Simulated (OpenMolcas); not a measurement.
**[MnCNSCl5]4− ([Mn(SCN)Cl5]4-): a chain of runs**

Aim: a series of 11 runs (ROHF/ANO-RCC-MB, CASSCF(5,5)/ANO-RCC-VDZ, CASPT2[IPEA 0](5,5)/ANO-RCC-VDZ, SC-NEVPT2(5,5)/ANO-RCC-VDZ, MC-PDFT[tOreLYP](5,5)/ANO-RCC-VDZ, CASPT2[IPEA 0.15](5,5)/ANO-RCC-VDZ) of CCl5MnNS. 

The calculation is run with OpenMolcas 26.06.

1 further run of the same task is left out (it didn't finish).

## (1) Starting point

[MnCNSCl5]4−: 9 atoms, total charge -4, spin state sextet. SMILES: `N#C[S][Mn-4]([Cl])([Cl])([Cl])([Cl])[Cl]`. Geometry: a GFN2-xTB relaxation, a rough one for these elements and not checked as a minimum. This is one conformer, not always the lowest.

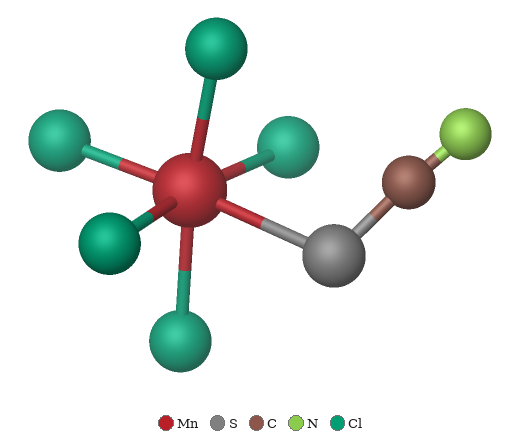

The structure, seen from a chosen angle (manganese red, sulfur grey, carbon brown, nitrogen green, chlorine teal).

## (2) The energy at ROHF/ANO-RCC-MB (DKH2) (run 1)

The input, step1.inp:

```
&GATEWAY
 XBAS
 Mn.ANO-RCC-MB
 S.ANO-RCC-MB
 C.ANO-RCC-MB
 N.ANO-RCC-MB
 Cl.ANO-RCC-MB
 End of Basis
 ZMAT
 Mn1
 S2 1 2.79185
 C3 2 1.633099 1 106.27537
 N4 3 1.159691 1 136.77711 2 179.7988
 Cl5 1 2.4392 3 157.50684 4 0.00494
 Cl6 1 2.525512 5 94.21874 3 -46.295
 Cl7 1 2.545477 5 93.93539 6 -178.9816
 Cl8 1 2.524836 5 94.16961 6 91.33682
 Cl9 1 2.544105 5 93.87973 8 178.87629
 End of ZMAT

&SEWARD
 Relativistic=R02E00

&SCF
 UHF
 Charge=-4
 Spin=6
 PrOrbitals=1 1

&RASSCF
 FileOrb=$Project.UnaOrb
 Spin=6
 Nactel=5 0 0
 Inactive=69
 Ras2=5
 OutOrbitals=Canonical
 OrbListing=NoCore
```

On the command line:

```
export MOLCAS_MEM=1860
pymolcas step1.inp > step1.log
```

The program printed:

```text
--- Start Module: gateway ---
[...]
--- Stop Module: gateway /rc=_RC_ALL_IS_WELL_ ---
[...]
      Basis functions           82
[...]
--- Start Module: scf ---
[...]
       Convergence after  20 Iterations
[...]
::    Total SCF energy                              -3952.4856205923
[...]
      Total spin, S                                     2.5005347713
[...]
--- Stop Module: scf /rc=_RC_ALL_IS_WELL_ ---
[...]
--- Start Module: rasscf ---
[...]
      Number of active orbitals                  5
[...]
      Spin quantum number                      2.5
[...]
      Active orbitals                            5
[...]
      Number of CSFs                             1
[...]
      Number of root(s) required                 1
[...]
      Convergence after  5 iterations
[...]
      printout of CI-coefficients larger than  0.05 for root  1
      energy=   -3952.484790
      conf/sym  11111     Coeff  Weight
             1  uuuuu   1.00000 1.00000
      Natural orbitals and occupation numbers for root  1
      sym 1:   1.000000   1.000000   1.000000   1.000000   1.000000
      ************************************************************************************************************************
      *                                                    Final results                                                     *
[...]
::    RASSCF root number  1 Total energy:  -3952.48479024
[...]
      Total electronic charge=  143.000000
      Total            charge=   -4.000000
[...]
      Dipole Moment (debye):
      Origin of the operator (angstrom)=    0.1708    0.0002    0.4157
                   X= -1.1684E+00               Y= -3.0100E-03               Z=  3.3731E-01           Total=  1.2161E+00
      Center of Charge (angstrom)
[...]
--- Stop Module: rasscf /rc=_RC_ALL_IS_WELL_ ---
[...]
```

Run time: 47 s. Hardware: 1 thread of Arm Neoverse N1, shared host; peak memory 0.51 GiB.

## (3) A single-point energy at CASSCF(5,5)/ANO-RCC-VDZ (DKH2, RICD fitting) (run 2)

The input, step2.inp:

```
>>> EXPORT MOLCAS_PRINT=2
&gateway
xbas
Mn.ANO-RCC-MB
S.ANO-RCC-MB
C.ANO-RCC-MB
N.ANO-RCC-MB
Cl.ANO-RCC-MB
End of Basis
zmat
Mn1
S2 1 2.79185
C3 2 1.633099 1 106.27537
N4 3 1.159691 1 136.77711 2 179.7988
Cl5 1 2.4392 3 157.50684 4 0.00494
Cl6 1 2.525512 5 94.21874 3 -46.295
Cl7 1 2.545477 5 93.93539 6 -178.9816
Cl8 1 2.524836 5 94.16961 6 91.33682
Cl9 1 2.544105 5 93.87973 8 178.87629
End of ZMAT
&seward
relativistic=R02E00
&rasscf
fileorb=$CurrDir/step1.RasOrb
spin=6
nactel=5 0 0
inactive=69
ras2=5
orblisting=Nothing
>>> COPY $Project.RunFile RUNFIL1
>>> COPY $Project.RasOrb INPORB
&gateway
xbas
Mn.ANO-RCC-VDZ
S.ANO-RCC-VDZ
C.ANO-RCC-VDZ
N.ANO-RCC-VDZ
Cl.ANO-RCC-VDZ
End of Basis
zmat
Mn1
S2 1 2.79185
C3 2 1.633099 1 106.27537
N4 3 1.159691 1 136.77711 2 179.7988
Cl5 1 2.4392 3 157.50684 4 0.00494
Cl6 1 2.525512 5 94.21874 3 -46.295
Cl7 1 2.545477 5 93.93539 6 -178.9816
Cl8 1 2.524836 5 94.16961 6 91.33682
Cl9 1 2.544105 5 93.87973 8 178.87629
End of ZMAT
ricd
&seward
relativistic=R02E00
>>> COPY $Project.RunFile RUNFIL2
&expbas
&rasscf
fileorb=$Project.ExpOrb
spin=6
nactel=5 0 0
inactive=69
ras2=5
orblisting=NoCore
orbappear=Compact
```

On the command line:

```
export MOLCAS_MEM=1860
pymolcas step2.inp > step2.log
```

The program printed:

```text
--- Start Module: gateway ---
[...]
--- Stop Module: gateway /rc=_RC_ALL_IS_WELL_ ---
[...]
      Basis functions           82
[...]
      Number of active orbitals                  5
[...]
      Spin quantum number                      2.5
[...]
      Active orbitals                            5
[...]
      Number of CSFs                             1
[...]
      Number of root(s) required                 1
[...]
      Convergence after  4 iterations
[...]
      printout of CI-coefficients larger than  0.05 for root  1
      energy=   -3952.484790
      conf/sym  11111     Coeff  Weight
             1  uuuuu   1.00000 1.00000
      Natural orbitals and occupation numbers for root  1
      sym 1:   1.000000   1.000000   1.000000   1.000000   1.000000
      ************************************************************************************************************************
      *                                                    Final results                                                     *
[...]
::    RASSCF root number  1 Total energy:  -3952.48479024
[...]
      Basis functions          123
[...]
--- Start Module: expbas ---
[...]
--- Stop Module: expbas /rc=_RC_ALL_IS_WELL_ ---
--- Start Module: rasscf ---
[...]
      Convergence after 15 iterations
[...]
      Natural orbitals and occupation numbers for root  1
      sym 1:   1.000000   1.000000   1.000000   1.000000   1.000000
      ************************************************************************************************************************
      *                                                    Final results                                                     *
[...]
::    RASSCF root number  1 Total energy:  -3952.79083688
[...]
      Total electronic charge=  143.000000
      Total            charge=   -4.000000
[...]
      Dipole Moment (debye):
      Origin of the operator (angstrom)=    0.1708    0.0002    0.4157
                   X= -1.8276E+00               Y= -3.1419E-03               Z=  1.8087E-02           Total=  1.8277E+00
      Center of Charge (angstrom)
[...]
--- Stop Module: rasscf /rc=_RC_ALL_IS_WELL_ ---
[...]
```

Wall time 69 s (1 thread of Arm Neoverse N1, shared host); peak memory 0.51 GiB.

Runs 3 to 6 aren't shown in full; the table further down has their settings and results.

## (4) The quartet: the energy at CASPT2[IPEA 0](5,5)/ANO-RCC-VDZ (DKH2, RICD fitting, ipea shift 0 Eh, pt2 variant SS) (run 7)

The input, step7.inp:

```
&gateway
xbas
Mn.ANO-RCC-VDZ
S.ANO-RCC-VDZ
C.ANO-RCC-VDZ
N.ANO-RCC-VDZ
Cl.ANO-RCC-VDZ
End of Basis
zmat
Mn1
S2 1 2.79185
C3 2 1.633099 1 106.27537
N4 3 1.159691 1 136.77711 2 179.7988
Cl5 1 2.4392 3 157.50684 4 0.00494
Cl6 1 2.525512 5 94.21874 3 -46.295
Cl7 1 2.545477 5 93.93539 6 -178.9816
Cl8 1 2.524836 5 94.16961 6 91.33682
Cl9 1 2.544105 5 93.87973 8 178.87629
End of ZMAT
ricd
&seward
relativistic = R02E00
&rasscf
fileorb = $CurrDir/step2.RasOrb
spin = 4
nactel = 5 0 0
inactive = 69
ras2 = 5
orblisting = NoCore
orbappear = Compact
&caspt2
ipea = 0
imaginary = 0.1
```

On the command line:

```
export MOLCAS_MEM=1860
pymolcas step7.inp > step7.log
```

The program printed:

```text
--- Start Module: gateway ---
[...]
--- Stop Module: gateway /rc=_RC_ALL_IS_WELL_ ---
[...]
      Basis functions          123
[...]
--- Start Module: rasscf ---
[...]
      Number of active orbitals                  5
[...]
      Spin quantum number                      1.5
[...]
      Active orbitals                            5
[...]
      Number of CSFs                            24
[...]
      Number of root(s) required                 1
[...]
      Convergence after  9 iterations
[...]
      printout of CI-coefficients larger than  0.05 for root  1
      energy=   -3952.663762
      conf/sym  11111     Coeff  Weight
             5  uu2u0  -0.95569 0.91334
             9  20uuu   0.11033 0.01217
            11  02uuu   0.10163 0.01033
            20  uu0u2  -0.25327 0.06414
      Natural orbitals and occupation numbers for root  1
      sym 1:   1.001843   0.998156   1.849198   1.000000   0.150802
      ************************************************************************************************************************
      *                                                    Final results                                                     *
[...]
::    RASSCF root number  1 Total energy:  -3952.66376247
[...]
      Total electronic charge=  143.000000
      Total            charge=   -4.000000
[...]
      Dipole Moment (debye):
      Origin of the operator (angstrom)=    0.1708    0.0002    0.4157
                   X= -1.8552E+00               Y= -2.2401E-03               Z=  3.1286E-02           Total=  1.8555E+00
      Center of Charge (angstrom)
[...]
--- Stop Module: rasscf /rc=_RC_ALL_IS_WELL_ ---
[...]
--- Start Module: caspt2 ---
[...]
      E2 (Variational):          -0.6834263588
      Total energy:           -3953.3471888429
[...]
      Reference weight:           0.78094
[...]
::    CASPT2 Root  1     Total energy:  -3953.34718884
[...]
--- Stop Module: caspt2 /rc=_RC_ALL_IS_WELL_ ---
[...]
```

It took 34 s on 1 thread of Arm Neoverse N1, shared host; peak memory 0.16 GiB.

Runs 8 to 10 aren't shown in full; the table further down has their settings and results.

## (5) A single-point energy at CASPT2[IPEA 0.15](5,5)/ANO-RCC-VDZ (DKH2, RICD fitting, ipea shift 0.15 Eh, pt2 variant SS, sigma2 shift 0.3) (run 11)

The input, step11.inp:

```
&gateway
xbas
Mn.ANO-RCC-VDZ
S.ANO-RCC-VDZ
C.ANO-RCC-VDZ
N.ANO-RCC-VDZ
Cl.ANO-RCC-VDZ
End of Basis
zmat
Mn1
S2 1 2.79185
C3 2 1.633099 1 106.27537
N4 3 1.159691 1 136.77711 2 179.7988
Cl5 1 2.4392 3 157.50684 4 0.00494
Cl6 1 2.525512 5 94.21874 3 -46.295
Cl7 1 2.545477 5 93.93539 6 -178.9816
Cl8 1 2.524836 5 94.16961 6 91.33682
Cl9 1 2.544105 5 93.87973 8 178.87629
End of ZMAT
ricd
&seward
relativistic=R02E00
&rasscf
fileorb=$CurrDir/step2.RasOrb
spin=6
nactel=5 0 0
inactive=69
ras2=5
orblisting=NoCore
orbappear=Compact
&caspt2
ipea=0.15
sig2=0.3
convergence=0.0001
```

On the command line:

```
export MOLCAS_MEM=1860
pymolcas step11.inp > step11.log
```

The program printed:

```text
--- Start Module: gateway ---
[...]
--- Stop Module: gateway /rc=_RC_ALL_IS_WELL_ ---
[...]
      Basis functions          123
[...]
--- Start Module: rasscf ---
[...]
      Number of active orbitals                  5
[...]
      Spin quantum number                      2.5
[...]
      Active orbitals                            5
[...]
      Number of CSFs                             1
[...]
      Number of root(s) required                 1
[...]
      Convergence after  4 iterations
[...]
      printout of CI-coefficients larger than  0.05 for root  1
      energy=   -3952.790837
      conf/sym  11111     Coeff  Weight
             1  uuuuu   1.00000 1.00000
      Natural orbitals and occupation numbers for root  1
      sym 1:   1.000000   1.000000   1.000000   1.000000   1.000000
      ************************************************************************************************************************
      *                                                    Final results                                                     *
[...]
::    RASSCF root number  1 Total energy:  -3952.79083688
[...]
      Total electronic charge=  143.000000
      Total            charge=   -4.000000
[...]
      Dipole Moment (debye):
      Origin of the operator (angstrom)=    0.1708    0.0002    0.4157
                   X= -1.8276E+00               Y= -3.1418E-03               Z=  1.8162E-02           Total=  1.8277E+00
      Center of Charge (angstrom)
[...]
--- Stop Module: rasscf /rc=_RC_ALL_IS_WELL_ ---
[...]
--- Start Module: caspt2 ---
[...]
      E2 (Variational):          -0.6680131579
      Total energy:           -3953.4588500364
[...]
      Reference weight:           0.78405
[...]
::    CASPT2 Root  1     Total energy:  -3953.45885004
[...]
--- Stop Module: caspt2 /rc=_RC_ALL_IS_WELL_ ---
[...]
```

Wall time 27 s (1 thread of Arm Neoverse N1, shared host); peak memory 0.16 GiB.

## (6) The series

```
run                                                                                                                           level  integral approximation  active rule     partner   energy (Eh)  wall time
  1                                                                                                          ROHF/ANO-RCC-MB (DKH2)                    none            –        base  -3952.484790       47 s
  2                                                                                    CASSCF(5,5)/ANO-RCC-VDZ (DKH2, RICD fitting)                    RICD      metal d        base  -3952.790837       69 s
  3                          CASSCF(5,5)/ANO-RCC-VDZ (DKH2, RICD fitting, multiplet size 6, second multiplicity 4, second roots 10)                    RICD      metal d        base  -3952.790837       44 s
  4  CASPT2[IPEA 0](5,5)/ANO-RCC-VDZ (DKH2, RICD fitting, ipea shift 0 Eh, multiplet size 6, pt2 variant SS, second multiplicity 4)                    RICD      metal d        base  -3953.464144    2.3 min
  5                                                          SC-NEVPT2(5,5)/ANO-RCC-VDZ (DKH2, RICD fitting, pt2 variant SC-NEVPT2)                    RICD      metal d        base       crashed       25 s
  6                                                                          MC-PDFT[tOreLYP](5,5)/ANO-RCC-VDZ (DKH2, RICD fitting)                    RICD      metal d        base  -3958.810177       26 s
  7                                           CASPT2[IPEA 0](5,5)/ANO-RCC-VDZ (DKH2, RICD fitting, ipea shift 0 Eh, pt2 variant SS)                    RICD      metal d  other spin  -3953.347189       34 s
  8                                                          SC-NEVPT2(5,5)/ANO-RCC-VDZ (DKH2, RICD fitting, pt2 variant SC-NEVPT2)                    RICD      metal d  other spin  -3953.320504       29 s
  9                                           CASPT2[IPEA 0](5,5)/ANO-RCC-VDZ (DKH2, RICD fitting, ipea shift 0 Eh, pt2 variant SS)                    RICD      metal d        base  -3953.464144       29 s
 10                                                          SC-NEVPT2(5,5)/ANO-RCC-VDZ (DKH2, RICD fitting, pt2 variant SC-NEVPT2)                    RICD      metal d        base       crashed       24 s
 11                   CASPT2[IPEA 0.15](5,5)/ANO-RCC-VDZ (DKH2, RICD fitting, ipea shift 0.15 Eh, pt2 variant SS, sigma2 shift 0.3)                    RICD      metal d        base  -3953.458850       27 s
```

## (7) What came out

```
                                                quantity           value
run 11, CASPT2[IPEA 0.15](5,5)/ANO-RCC-VDZ: total energy  -3953.45885 Eh
         vertical energy of the quartet above the sextet        3.183 eV
```

**Reading.** At this shape the quartet lies 3.18 eV (307 kJ/mol) above the sextet. In run 1 the basis is minimal, so the values are rough. All runs together took 8.2 min, the longest 2.3 min. 2 of the 11 runs did not end normally.
